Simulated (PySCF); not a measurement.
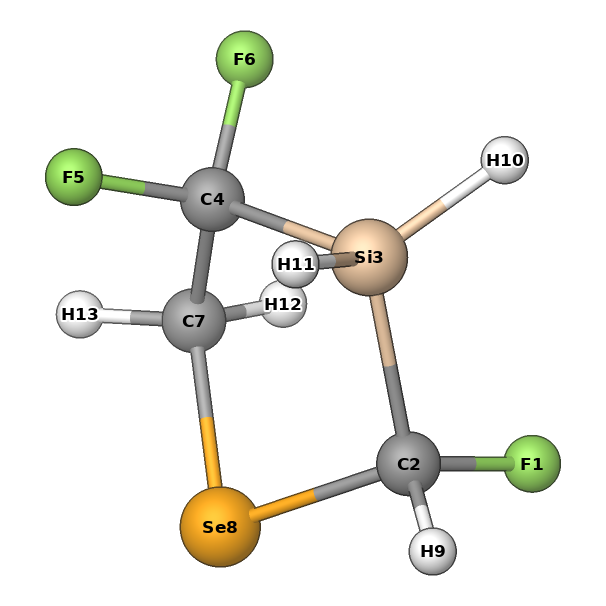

The geometry was computed by an optimisation with GFN2-xTB. No frequency run is at hand to confirm it as a minimum. Method: B3LYP/pcJ-1 (pcSseg-1 on Se) indirect spin-spin coupling, non-relativistic, gas phase (PySCF 2.14.0). Isotopes: 13C, 19F, 1H, 29Si.

Give the spin–spin coupling constants of these pairs, with the number of bonds between them: Si3/F5, Si3/H9, F1/C4, F1/H11, C2/F6.

| pair | bonds apart | J (Hz) |
| --- | --- | --- |
| Si3, F5 | 2 | −41.5 |
| Si3, H9 | 2 | −3.7 |
| F1, C4 | 3 | 1.2 |
| F1, H11 | 3 | 18.6 |
| C2, F6 | 3 | 5.5 |

Density functionals are unreliable for couplings to fluorine, so those rows may be far off.

The geometry is semi-empirical. Around Se, Si such bond lengths and angles can be off by a tenth of an ångström or more and by several degrees, and values that hang on the shape move with them.

Run time: the PySCF run behind this (13 atoms in its input) took 3.1 min (wall time) on one thread of Arm Neoverse V1, with a peak memory of 1.1 GiB. The host was shared with other jobs.
